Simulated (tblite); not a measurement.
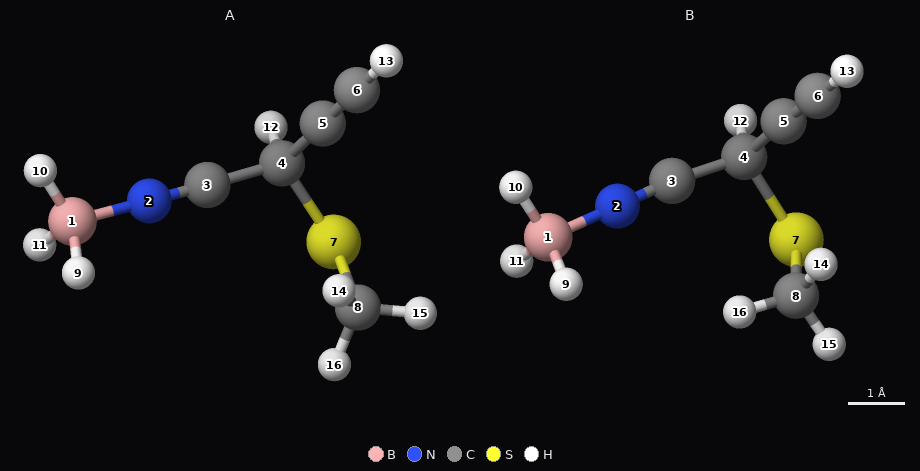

Two geometries of C5H8BNS, drawn at one scale. One is the start of a relaxation, the other its converged end. A ball-and-stick model, seen at a tilt.

These are results of tblite 0.8.0, GFN2-xTB geometry optimisation, gas phase, not measurements. 

### Which geometry has the lower energy?

Structure B is the relaxed one. The atom that moves furthest after the best rigid fit is H16 (1.47 Å). By element the largest moves are H 1.47 Å, C 0.46 Å, B 0.40 Å, N 0.20 Å, S 0.13 Å. Near-neighbour distances that change, for instance: C4–S7 1.795 → 1.871 Å, C8–H15 1.130 → 1.085 Å, C3–C4 1.475 → 1.433 Å, B1–N2 1.498 → 1.456 Å. Among the angles between lasting bonds that change: C4–S7–C8 114.2° → 99.6°, H9–B1–H11 105.1° → 113.3°, C3–C4–H12 104.0° → 111.4°. Groups turn about S7–C8 by about 55°. After 137 geometry steps the energy has fallen by 12.8 kcal/mol.

Time and hardware: the GFN2-xTB geometry optimisation behind this (16 atoms in its input) took 3.2 s of wall time on one thread of Intel Xeon at 2.5 GHz, with a peak memory of 0.18 GiB. The host was shared with other jobs.
